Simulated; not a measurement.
# Work function of Pt(100) under S

PBE in the unnamed code; the work function is that of the covered face.

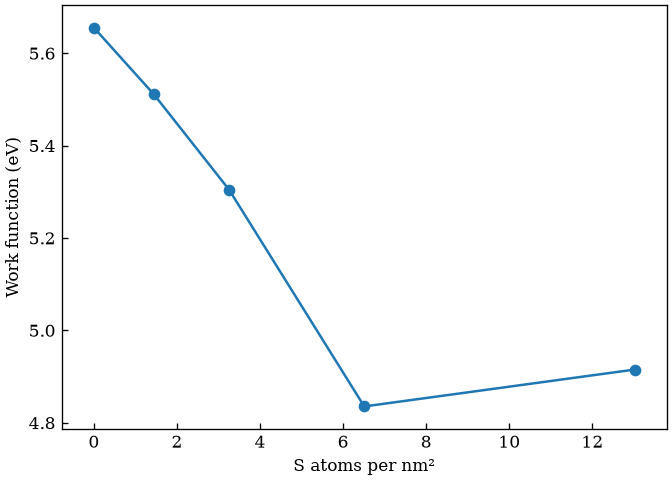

The clean face has 5.66 eV. With S the work function falls to 4.84 eV at 6.5 per nm², and then rises again to 4.92 eV. S was placed in hollows in every run. Whether layers this dense form on the real surface, or with other sites, isn't tested.

| S per nm² | work function (eV) |
| --- | --- |
| 0.00 | 5.66 |
| 1.45 | 5.51 |
| 3.25 | 5.30 |
| 6.51 | 4.84 |
| 13.02 | 4.92 |

Unless a measurement is named, the values are calculated.

Measured cost of this study's runs, whether or not they are used above (unnamed code, PBE, cutoff 420 eV), all on 4 threads of Arm Neoverse V1, shared host:

| run | formula | atoms | k-mesh | wall time |
| --- | --- | --- | --- | --- |
| relaxation of atoms | Pt | 4 | 12×12×1 | 24 s |
| relaxation of atoms | Pt36S | 37 | 4×4×1 | 17 min |
| relaxation of atoms and DOS | Pt16S | 17 | 6×6×1 | 4.2 min |
| relaxation of atoms and DOS | Pt8S | 18 | 6×6×1 | 4.2 min |
| relaxation of atoms | Pt4S | 5 | 12×12×1 | 31 s |
